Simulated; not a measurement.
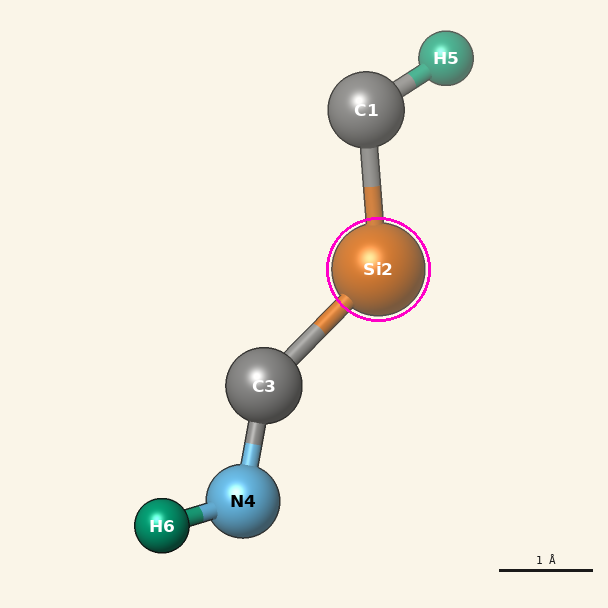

Orthographic view. Distant atoms are faded towards the background colour. The species has charge −1 and is a spin singlet. Computed geometry: PBE-D4/def2-SVPD optimisation. No frequency run is at hand to confirm it as a minimum.

### Name the neighbours of the circled atom.

The circled atom is Si2; it is bonded to C1, C3.

### Which atom is nearest the viewer?

H6, 0.7 Å in front of the mean position.

### Which two atoms are farthest apart in space?

H5 and H6, 6.02 Å.

### What is the shortest path along bonds from the circled atom to H6?

Si2–C3–N4–H6, 3 bonds; through space the two are 3.77 Å apart.

Timing: the calculation behind this (6 atoms in its input) needed 22 s of wall time on 2 threads of Intel Xeon 6975P-C. The host was shared, and the program was a development build.
